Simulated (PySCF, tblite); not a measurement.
# Fulvene (C6H6): isotopologues and vibrational averages

How do isotopes change the rotational constants and shieldings of Fulvene (C6H6) (`C=C1C=CC=C1`)?

Programs: PySCF 2.14.0 with density-fitted response routines of our own, and tblite 0.8.0. All values are computed, except where a source is named. Atoms count from 0 throughout.

### 1 The starting structure

12 atoms, charge 0, multiplicity 1; geometry from: force field or distance geometry start.

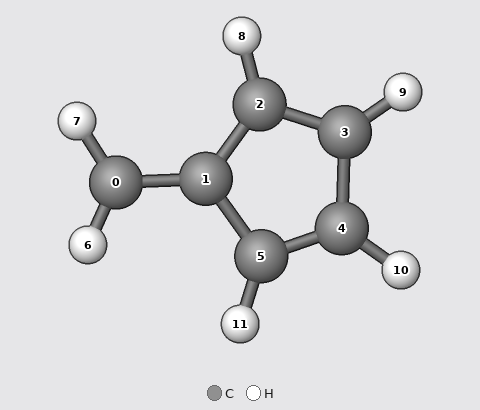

The starting geometry (carbon grey, hydrogen white), atoms numbered.

### 2 GFN2-xTB relaxation, lowest of a short conformer search

Job settings and geometry (Å):

```
{"job": {"xc": "GFN2-xTB", "basis": "xTB", "kind": "relax"}, "charge": 0, "multiplicity": 1}
C      2.023300    -0.027100     0.221900
C      0.656400     0.040100     0.040600
C     -0.204700     1.130500     0.286800
C     -1.486700     0.738100    -0.026100
C     -1.414800    -0.711000    -0.334200
C     -0.166600    -1.117000    -0.335000
H      2.481400    -0.951000     0.013100
H      2.593500     0.878800     0.547500
H      0.040900     2.149400     0.583500
H     -2.402300     1.316600     0.083900
H     -2.295600    -1.319800    -0.638500
H      0.179900    -2.130500    -0.547700
```

Started as:

```sh
$ OMP_NUM_THREADS=1 python ens_run.py task.json out
```

This one command runs the whole study; its stages follow in the order run.

What it wrote:

```text
step      E/eV     max force
  0    -430.39327    3.525
  1    -430.55373    2.603
  2    -430.65104    0.615
  3    -430.67201    0.414
  4    -430.68946    0.349
  5    -430.69405    0.164
  6    -430.69682    0.144
  7    -430.70071    0.200
  8    -430.70297    0.149
  9    -430.70383    0.067
 10    -430.70421    0.058
 11    -430.70460    0.081
 12    -430.70527    0.094
 13    -430.70586    0.074
 14    -430.70625    0.050
 15    -430.70649    0.045
 16    -430.70671    0.052
 17    -430.70697    0.048
 18    -430.70725    0.045
 19    -430.70748    0.035
 20    -430.70763    0.033
 21    -430.70772    0.020
 22    -430.70777    0.013
 23    -430.70778    0.009
 24    -430.70779    0.008
 25    -430.70780    0.007
 26    -430.70780    0.006
 27    -430.70781    0.004
 28    -430.70781    0.004
 29    -430.70781    0.004
```

Relaxing gained 0.315 eV and moved the atoms by 0.06 Å on average (rms).

### 3 Tight optimisation and Hessian

Job settings and geometry (Å):

```
{"job": {"xc": "PBE0", "basis": "pcSseg-1", "grid": 2, "temperatures": [100, 300], "kind": "geom"}, "charge": 0, "multiplicity": 1}
C      1.996858    -0.014395     0.219537
C      0.671366    -0.004753     0.067439
C     -0.233232     1.127649     0.268375
C     -1.484801     0.713889     0.012220
C     -1.451683    -0.693752    -0.364298
C     -0.180287    -1.124884    -0.333872
H      2.579079    -0.904918     0.047540
H      2.538141     0.867698     0.520432
H      0.091074     2.105459     0.570753
H     -2.386186     1.297897     0.065525
H     -2.325955    -1.265311    -0.619895
H      0.190420    -2.107322    -0.557863
```

What it wrote:

```text
step   0  E = -6309.7048559 eV  max force = 0.38933
step   1  E = -6309.7261966 eV  max force = 0.06037
step   2  E = -6309.7263482 eV  max force = 0.00423
step   3  E = -6309.7263488 eV  max force = 0.00063
step   4  E = -6309.7263488 eV  max force = 0.00063
step   5  E = -6309.7263488 eV  max force = 0.00015
harmonic wavenumbers (cm-1): 212.9 348.7 494.8 645.2 682.2 700.6 789.3 799.4 808.1 919.8 945.4 957.5 963.4 971.7 1019.2 1097.6 1101.7 1254.5 1352.9 1373.7 1450.2 1557.4 1639.4 1724.5 3159.0 3222.8 3232.9 3250.3 3250.5 3255.6
```

Wall time 13 min (1 thread of Arm Neoverse V1, shared host); peak memory 0.58 GiB.

### 4 Displacements along the modes, parent

Job settings and geometry (Å):

```
{"job": {"xc": "PBE0", "basis": "pcSseg-1", "grid": 2, "temperatures": [100, 300], "kind": "vib", "mass_numbers": [12, 12, 12, 12, 12, 12, 1, 1, 1, 1, 1, 1]}, "charge": 0, "multiplicity": 1}
C      2.000285    -0.014368     0.219688
C      0.669736    -0.004901     0.067568
C     -0.230911     1.135987     0.271523
C     -1.487073     0.719148     0.013197
C     -1.453808    -0.698814    -0.366272
C     -0.177616    -1.133502    -0.335825
H      2.583575    -0.915981     0.043793
H      2.541537     0.879157     0.524230
H      0.088287     2.126357     0.576177
H     -2.389347     1.319994     0.070976
H     -2.328138    -1.287178    -0.626710
H      0.188265    -2.128643    -0.562452
```

What it wrote:

```text
mode    cm-1    km/mol   phi_rrr   E(+)/cm-1  E(-)/cm-1
  1    212.91     6.13      -0.4      38.95      39.01
  2    348.70     0.66      -1.6      63.49      63.53
  3    494.81     0.00      -0.0      89.72      89.74
  4    645.21    56.02       0.0     116.52     116.53
  5    682.24     0.06     -28.1     121.79     123.82
  6    700.62     0.00      -0.4     127.20     127.29
  7    789.33     0.00       0.1     143.04     143.15
  8    799.43    54.56      -0.0     144.61     144.45
  9    808.06     1.39       0.0     145.46     145.48
 10    919.76     9.63      89.7     168.94     162.48
 11    945.40     2.36      -0.1     171.02     170.93
 12    957.46     0.00      -0.2     173.29     173.30
 13    963.40     2.43       1.2     174.20     174.31
 14    971.71    37.63       0.5     176.80     176.56
 15   1019.20     2.46    -206.5     176.30     191.16
 16   1097.65     2.14      12.6     198.60     197.70
 17   1101.67    11.56      -0.4     198.73     198.78
 18   1254.51     0.47       0.2     226.06     225.89
 19   1352.94     0.14       0.2     243.76     243.58
 20   1373.65    29.17      53.9     249.35     245.47
 21   1450.15     0.19     -53.1     259.31     263.14
 22   1557.41    33.47    -295.0     270.01     291.25
 23   1639.41     0.00       0.9     295.42     295.32
 24   1724.50     3.83     353.7     323.61     298.16
 25   3158.99     2.52    1311.8     618.30     523.99
 26   3222.83     2.78      -4.0     581.94     582.23
 27   3232.92     2.85     369.5     596.65     570.09
 28   3250.27     6.91      12.9     586.90     585.92
 29   3250.49     0.37     -10.8     585.88     586.58
 30   3255.62     2.09    -987.1     551.92     622.92
```

Run time: 14 min. Hardware: 1 thread of Arm Neoverse V1, shared host; peak memory 0.71 GiB.

### 5 Displacements along the modes, 13C at atom 0

The job, as its differences from that of step 4:

```diff
@@ -1,2 +1,2 @@
-{"job": {"xc": "PBE0", "basis": "pcSseg-1", "grid": 2, "temperatures": [100, 300], "kind": "vib", "mass_numbers": [12, 12, 12, 12, 12, 12, 1, 1, 1, 1, 1, 1]}, "charge": 0, "multiplicity": 1}
+{"job": {"xc": "PBE0", "basis": "pcSseg-1", "grid": 2, "temperatures": [100, 300], "kind": "vib", "mass_numbers": [13, 12, 12, 12, 12, 12, 1, 1, 1, 1, 1, 1]}, "charge": 0, "multiplicity": 1}
 C      2.000285    -0.014368     0.219688
```

What it wrote:

```text
mode    cm-1    km/mol   phi_rrr   E(+)/cm-1  E(-)/cm-1
  1    211.38     5.97       0.4      38.72      38.67
  2    345.61     0.64       1.5      62.94      62.89
  3    494.81     0.00       0.0      89.74      89.72
  4    645.19    55.90      -0.0     116.53     116.51
  5    672.16     0.05      28.7     122.03     119.96
  6    700.62     0.00       0.3     127.29     127.20
  7    789.33     0.00      -0.1     143.15     143.04
  8    799.42    54.66       0.0     144.45     144.61
  9    807.66     1.38      -0.0     145.41     145.39
 10    918.85     9.63     -89.0     162.34     168.75
 11    944.66     5.05       0.1     170.74     170.80
 12    957.33     2.23      -1.2     173.17     173.06
 13    957.47     0.12       0.2     173.18     173.22
 14    962.76    34.83      -0.4     174.72     174.98
 15   1018.73     2.35     207.1     191.10     176.20
 16   1096.89     2.24     -12.4     197.57     198.46
 17   1101.66    11.60       0.3     198.78     198.73
 18   1252.32     0.51      -0.2     225.49     225.66
 19   1351.82     0.14      -0.1     243.38     243.56
 20   1373.40    29.11     -53.9     245.42     249.31
 21   1449.00     0.25      55.8     263.04     259.02
 22   1556.09    32.76     293.5     290.95     269.83
 23   1639.33     0.00      -0.9     295.30     295.40
 24   1702.42     4.58     332.0     318.82     294.92
 25   3152.59     2.48   -1310.6     522.87     617.11
 26   3222.83     2.74      -4.0     581.94     582.23
 27   3232.92     2.85     369.5     596.65     570.08
 28   3236.93     2.77     -11.0     585.09     585.97
 29   3250.41     4.48      30.4     588.08     585.93
 30   3255.62     2.09     987.1     622.93     551.92
```

Wall time 14 min (1 thread of Arm Neoverse V1, shared host); peak memory 0.71 GiB.

### 6 Vibrational averages by isotopologue

Job settings and geometry (Å):

```
{"job": {"xc": "PBE0", "basis": "pcSseg-1", "grid": 2, "temperatures": [100, 300], "kind": "iso"}, "charge": 0, "multiplicity": 1}
C      2.000285    -0.014368     0.219688
C      0.669736    -0.004901     0.067568
C     -0.230911     1.135987     0.271523
C     -1.487073     0.719148     0.013197
C     -1.453808    -0.698814    -0.366272
C     -0.177616    -1.133502    -0.335825
H      2.583575    -0.915981     0.043793
H      2.541537     0.879157     0.524230
H      0.088287     2.126357     0.576177
H     -2.389347     1.319994     0.070976
H     -2.328138    -1.287178    -0.626710
H      0.188265    -2.128643    -0.562452
```

What it wrote:

```text
parent
  Be/MHz 8249.297 3835.399 2618.133
  B0/MHz 8190.122 3814.178 2601.949
  ZPE/cm-1 21590.6
  <sigma>(0 K)/ppm 47.948 22.185 50.629 40.013 39.986 50.667 24.832 24.834 24.700 24.351 24.351 24.700
13C at atom 0
  Be/MHz 8249.297 3711.23 2559.673
  B0/MHz 8190.115 3690.855 2543.952
  ZPE/cm-1 21550.1
  <sigma>(0 K)/ppm 47.976 22.219 50.629 40.011 39.984 50.666 24.835 24.836 24.700 24.351 24.351 24.699
```

Rotational constants (MHz) at equilibrium and in the ground state:

```tsv
isotopologue	Be	B0	zero-point change (cm⁻¹)
parent	8249.3, 3835.4, 2618.1	8190.1, 3814.2, 2601.9	0.0
13C at atom 0	8249.3, 3711.2, 2559.7	8190.1, 3690.9, 2544.0	-40.5
```

Shieldings of the first species (ppm): at equilibrium, the vibrational parts at 0 K, and the averages:

```tsv
atom	equilibrium	anharmonic	harmonic	0 K	100 K	300 K
C0	52.09	-0.12	-4.02	47.95	47.97	48.07
C1	25.68	-1.02	-2.47	22.18	22.16	21.90
C2	54.73	-0.98	-3.12	50.63	50.61	50.36
C3	44.03	-0.89	-3.12	40.01	40.01	39.97
C4	44.02	-0.91	-3.12	39.99	39.99	39.94
C5	54.72	-0.93	-3.12	50.67	50.65	50.41
H6	25.31	-0.03	-0.45	24.83	24.83	24.83
H7	25.31	-0.03	-0.45	24.83	24.83	24.83
H8	25.09	-0.08	-0.31	24.70	24.70	24.69
H9	24.78	-0.08	-0.35	24.35	24.35	24.35
H10	24.78	-0.08	-0.35	24.35	24.35	24.35
H11	25.09	-0.08	-0.31	24.70	24.70	24.69
```

Isotope effects on the shieldings at 0 K (ppb; positive means more shielded):

```tsv
atom	13C at atom 0
C0	28
C1	34
C2	0
C3	-2
C4	-1
C5	0
H6	2
H7	2
H8	0
H9	0
H10	0
H11	0
```

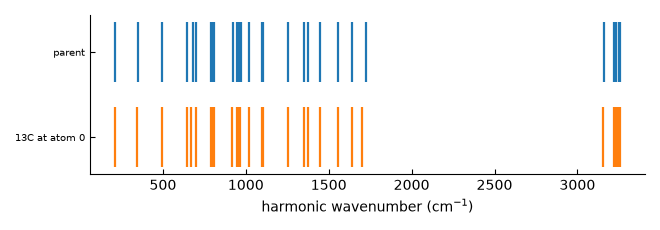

Harmonic wavenumbers of each isotopologue.

### 7 Summary of results

```
                  quantity                       value
               point group                         C2v
   B0 of the first species  8190.1, 3814.2, 2601.9 MHz
         zero-point energy                  21591 cm⁻¹
zero-point change of σ(C0)                   -4.14 ppm
```

**Reading.** Zero-point motion changes the shielding of C0 most, by -4.14 ppm. The largest secondary isotope effect is 34 ppb on C1, 1 bond from the change (13C at atom 0). The job flags a low mode; perturbation theory is less sure for low modes.
